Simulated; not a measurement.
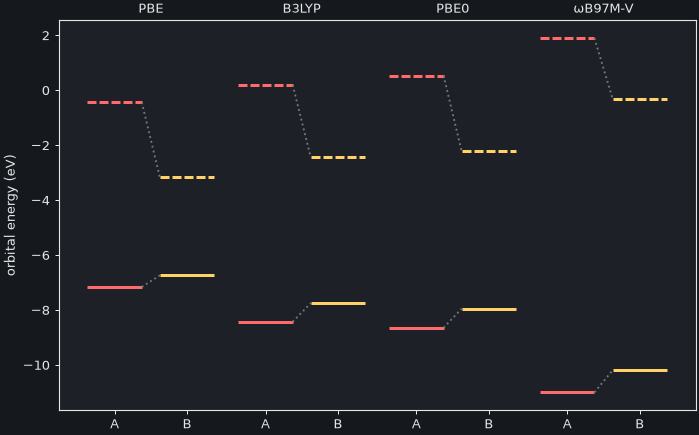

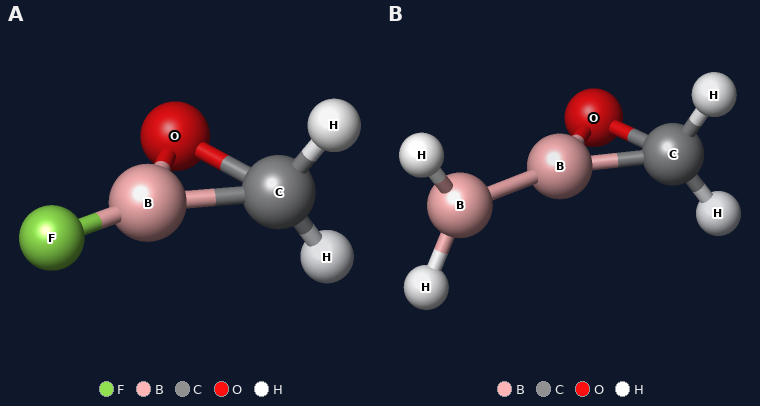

One change: A, CH₂BFO (SMILES FB1CO1), becomes B, CH₄B₂O (SMILES BB1CO1). F on B is replaced by BH₂. HOMO (solid) and LUMO (dashed) computed in def2-TZVPP at PBE0-D4/def2-TZVP geometries, both minima by their frequencies, gas phase. Empty levels above zero depend strongly on the basis.

Q: What does the change do to HOMO and LUMO?

A: PBE: the HOMO rises by 0.42 eV, the LUMO falls by 2.73 eV, and the separation goes from 6.72 to 3.57 eV. B3LYP: the HOMO rises by 0.68 eV, the LUMO falls by 2.64 eV, and the separation goes from 8.62 to 5.30 eV. PBE0: the HOMO rises by 0.69 eV, the LUMO falls by 2.76 eV, and the separation goes from 9.18 to 5.73 eV. ωB97M-V: the HOMO rises by 0.80 eV, the LUMO falls by 2.20 eV, and the separation goes from 12.89 to 9.90 eV.

Q: Do the functionals agree on the effect?

A: They agree on the direction for both levels; the HOMO shift lies between 0.42 and 0.80 eV and the LUMO shift between −2.76 and −2.20 eV, while the separations themselves differ by up to 6.3 eV between functionals.
